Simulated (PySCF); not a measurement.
# C2H2ClF (fluorochloroethylene): levels of theory compared

We compute a comparison of 6 runs (HF/pcseg-1, B3LYP/6-31G*, wB97X/6-31G*, BLYP/def2-SVP, PBE0/def2-SVP) of C2H2ClF (fluorochloroethylene). Input form: a Python script.

Program for the calculation: PySCF 2.14.0.

## 1. The molecule

C2H2ClF: 6 atoms, total charge 0, spin state singlet. SMILES: `C=C(F)Cl`. The shape is that of a PBE0-D4/def2-TZVP optimisation.

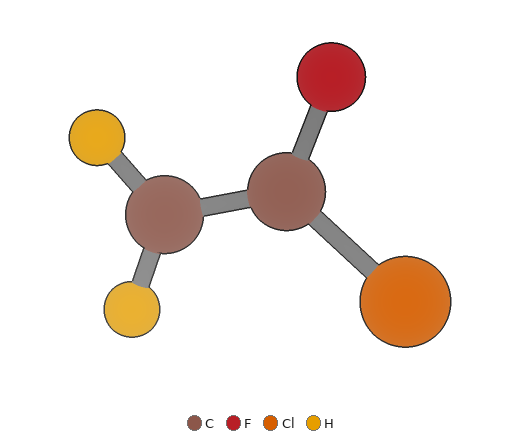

Viewed from a chosen angle; carbon brown, fluorine red, chlorine orange, hydrogen amber.

## 2. Energy and forces at HF/pcseg-1 (run 1)

Input file input.py:

```python
# C=C(F)Cl
from pyscf import gto

system = gto.M(
    atom=[
    ('C', (-0.311700, 0.672400, 0.122900)),
    ('C', (0.305000, -0.469200, -0.106800)),
    ('F', (1.613300, -0.550900, -0.295000)),
    ('Cl', (-0.446400, -2.001200, -0.200600)),
    ('H', (0.261700, 1.588400, 0.162100)),
    ('H', (-1.379800, 0.696600, 0.271100)),
],
    verbose=4,
    spin=0,
    charge=0,
    basis='pcseg-1',
    max_memory=1860,
)

hf = system.RHF()
hf.conv_tol = 1e-10
hf.kernel()
if not hf.converged:
    hf = hf.newton().run(hf.mo_coeff, hf.mo_occ)

e_tot = hf.e_tot
print('Final energy', e_tot)
grad = hf.nuc_grad_method().kernel()
dip = hf.dip_moment()
pop, q = hf.mulliken_pop()
```

On the command line:

```sh
$ OMP_NUM_THREADS=1 python input.py
```

The log of the run:

```text
PySCF version 2.14.0

[... 64 lines left out ...]
converged SCF energy = -635.712040569044
Final energy -635.7120405690437
[... 12 lines left out ...]
Dipole moment(X, Y, Z, Debye): -1.13731,  1.22329,  0.31090
[... 77 lines left out ...]
charge of    5H =      0.15886
```

Wall time 5.4 s (1 thread of Intel Xeon at 2.70GHz, shared host); peak memory 0.14 GiB.

## 3. Energy and gradient at B3LYP/6-31G(d) (spherical functions) (run 2)

Input file run.py:

```python
import pyscf.grad
from pyscf import gto, dft

mol = gto.Mole()
mol.atom = [
    ('C', (-0.311700, 0.672400, 0.122900)),
    ('C', (0.305000, -0.469200, -0.106800)),
    ('F', (1.613300, -0.550900, -0.295000)),
    ('Cl', (-0.446400, -2.001200, -0.200600)),
    ('H', (0.261700, 1.588400, 0.162100)),
    ('H', (-1.379800, 0.696600, 0.271100)),
]
mol.charge = 0
mol.verbose = 3
mol.max_memory = 1860
mol.basis = '6-31g*'
mol.build()

myscf = dft.RKS(mol)
myscf.xc = 'b3lyp'
myscf.conv_tol = 1e-10
myscf.grids.level = 5
myscf.kernel()
if not myscf.converged:
    myscf = myscf.newton().run(myscf.mo_coeff, myscf.mo_occ)

energy = myscf.e_tot
print('E = %.10f Eh' % energy)
grad = myscf.Gradients().kernel()
dip = myscf.dip_moment()
pop, q = myscf.mulliken_pop()
```

On the command line:

```sh
$ OMP_NUM_THREADS=1 python run.py
```

The log of the run:

```text
converged SCF energy = -637.407998070762
[... 10 lines left out ...]
Dipole moment(X, Y, Z, Debye): -0.63245,  1.01252,  0.21537
[... 71 lines left out ...]
charge of    5H =      0.17623
```

Run time: 25 s. Hardware: 1 thread of Intel Xeon at 2.70GHz, shared host; peak memory 0.64 GiB.

Runs 3 to 5 aren't shown in full; the table further down has their settings and results.

## 4. Energy and gradient at PBE0/def2-SVP (run 6)

Input file calc.py:

```python
# C=C(F)Cl
import pyscf.grad
from pyscf import gto, dft

mol = gto.M(
    atom=[
    ('C', (-0.311700, 0.672400, 0.122900)),
    ('C', (0.305000, -0.469200, -0.106800)),
    ('F', (1.613300, -0.550900, -0.295000)),
    ('Cl', (-0.446400, -2.001200, -0.200600)),
    ('H', (0.261700, 1.588400, 0.162100)),
    ('H', (-1.379800, 0.696600, 0.271100)),
],
    max_memory=1860,
    basis='def2-svp',
    verbose=3,
)

mf = dft.RKS(mol)
mf.xc = 'pbe0'
mf.grids.level = 5
mf.conv_tol = 1e-10
mf.kernel()
if not mf.converged:
    mf = mf.newton().run(mf.mo_coeff, mf.mo_occ)

energy = mf.e_tot
print(f'total energy: {energy:.8f} hartree')
grad = mf.Gradients().kernel()
dip = mf.dip_moment()
pop, q = mf.mulliken_pop()
```

On the command line:

```sh
$ OMP_NUM_THREADS=1 python calc.py
```

The log of the run:

```text
converged SCF energy = -636.804540895135
total energy: -636.80454090 hartree
[... 9 lines left out ...]
Dipole moment(X, Y, Z, Debye): -0.76693,  0.85609,  0.21364
[... 77 lines left out ...]
charge of    5H =      0.07092
```

It took 32 s on 1 thread of Intel Xeon at 2.70GHz, shared host; peak memory 0.69 GiB.

## 5. All runs side by side

```tsv
run	level	integration grid	Cartesian functions	energy (Eh)	dipole moment (D)	HOMO energy (eV)	LUMO energy (eV)	wall time
1	HF/pcseg-1	–	no	-635.712041	1.70	-10.48	3.88	5.4 s
2	B3LYP/6-31G* (spherical functions)	5	no	-637.407998	1.21	-7.14	0.22	25 s
3	wB97X/6-31G* (spherical functions)	5	no	-637.349362	1.30	-9.82	2.71	44 s
4	B3LYP/6-31G* (Cartesian functions)	5	yes	-637.413937	1.21	-7.15	0.21	24 s
5	BLYP/def2-SVP	5	no	-637.095474	0.90	-6.00	-0.57	21 s
6	PBE0/def2-SVP	5	no	-636.804541	1.17	-7.56	0.19	32 s
```

## 6. Results

| quantity | value |
| --- | --- |
| run 6: total energy | -636.80454 Eh |
| run 6: dipole moment | 1.17 D |
| run 6: HOMO energy | -7.56 eV |
| run 6: LUMO energy | 0.19 eV |
| run 6: HOMO–LUMO gap | 7.75 eV |
| run 6: largest force on an atom | 0.693 eV/Å |

What this shows: The dipole moment (its size) runs from 0.90 D (BLYP/def2-SVP) to 1.70 D (HF/pcseg-1). The two ends differ in method and basis. The HOMO–LUMO gap runs from 5.43 eV (BLYP/def2-SVP) to 14.37 eV (HF/pcseg-1). Totals of different functionals can't be ranked against each other. All runs together took 2.5 min, the longest 44 s.
